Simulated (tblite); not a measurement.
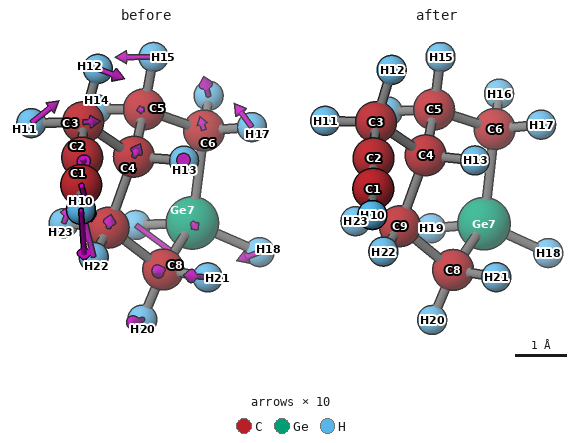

The structure of C$_{8}$H$_{14}$Ge before (left) and after (right) a relaxation, at one scale. The purple arrows give the displacements, magnified 10 times.

A ball-and-stick model, seen from a free direction.

These are results of GFN2-xTB geometry optimisation, gas phase in tblite, not measurements. 

> Describe what moved and what it gained.

The largest move after the best rigid fit is that of H10, 0.15 Å. By element the largest moves are H 0.15 Å, C 0.12 Å, Ge 0.02 Å. Some distances before and after: Ge7–H18 1.546 → 1.507 Å, Ge7–H19 1.545 → 1.507 Å, C6–Ge7 1.939 → 1.974 Å, C4–C5 1.566 → 1.532 Å. Among the angles between lasting bonds that change: H18–Ge7–H19 111.6° → 106.6°, Ge7–C8–H20 108.7° → 112.3°, C8–C9–H22 106.4° → 109.1°. After 56 geometry steps the energy has fallen by 0.196 eV. Cost: 0.43 s on 1 thread of Arm Neoverse V2, on a shared host.
